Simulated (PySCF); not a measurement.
## Electronic structure of C₄H₉ClO₂Si in real space

```xyz
17

C    -2.1678    0.1927    0.5740
C    -1.1311   -0.6255   -0.1905
O     0.0623   -0.8268    0.5842
C     0.9697    0.2193    0.4231
C     2.3564   -0.3503    0.7043
Cl    3.5444    0.9487    0.8167
O     0.9110    0.7414   -0.8681
Si   -0.3920    0.2567   -1.7291
H    -1.8167    1.2098    0.7354
H    -3.0925    0.2297    0.0045
H    -2.3649   -0.2611    1.5435
H    -1.5150   -1.6330   -0.3600
H     0.7548    1.0438    1.1282
H     2.6493   -1.0111   -0.1110
H     2.3448   -0.8896    1.6504
H    -1.1349    1.4373   -2.1386
H     0.0150   -0.6699   -2.7771
```

Geometry: GFN2-xTB.

All numbers below come from PySCF 2.14.0, wB97X-D/def2-SVPD, SCF density, gas phase.

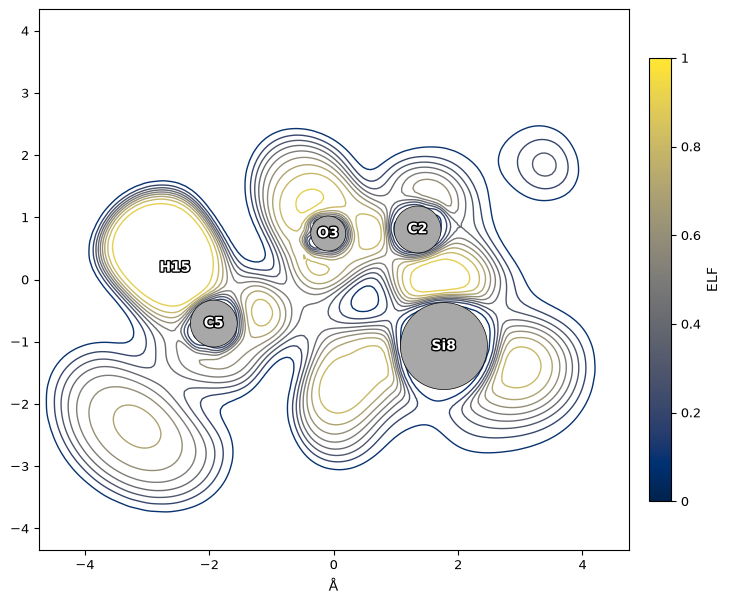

Figure 1. Electron localisation function on the plane of atoms O3, C2 and Si8. Grey discs cover the atomic cores.

Question: Read the bonding off the picture.

Answer: The plane passes through C, O, Si and H nuclei. C–Si (1.92 Å): the ELF peaks at about 1 between the atoms (a shared electron pair). C–H (1.09 Å): the ELF climbs to about 1 towards the hydrogen, as it does in any bond to H: a covalent bond by its length. C–O (1.44 Å): the ELF peaks at about 0.90 between the atoms; a polar covalent bond. The ELF also peaks beside O7 and O3, away from the bonds: lone-pair regions.

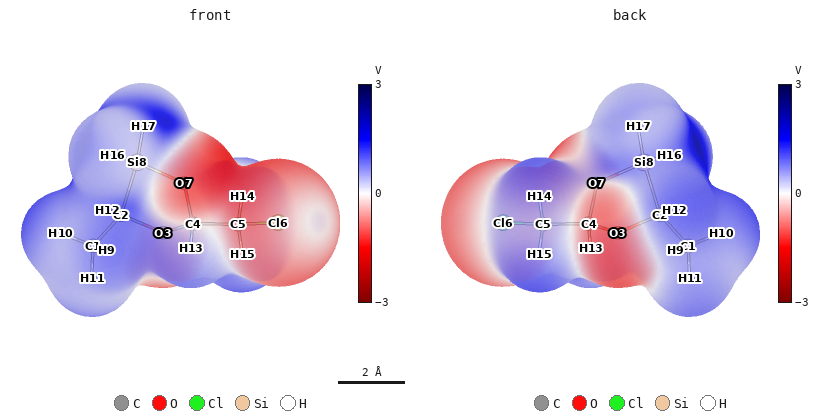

Figure 2. The molecular electrostatic potential painted on the density surface at 0.002 e/bohr³, seen from the front and from behind; red is negative and blue positive.

Question: Where is the surface potential most negative and most positive?

Answer: The most negative region (about −1.4 V, or −32 kcal/mol for a unit charge) lies over O7, the most positive (about +2.0 V, or +46 kcal/mol for a unit charge) over Si8. O7 is a likely acceptor of a hydrogen bond.

Question: How polar is the molecule by this calculation?

Answer: Its dipole moment is 3.23 D.

Run time: the TDDFT wB97X-D/def2-SVPD run behind this (17 atoms in its input) took 3.7 min of wall time on one thread of Intel Xeon at 2.5 GHz, with a peak memory of 1.1 GiB. The host was shared with other jobs, which can slow a run.
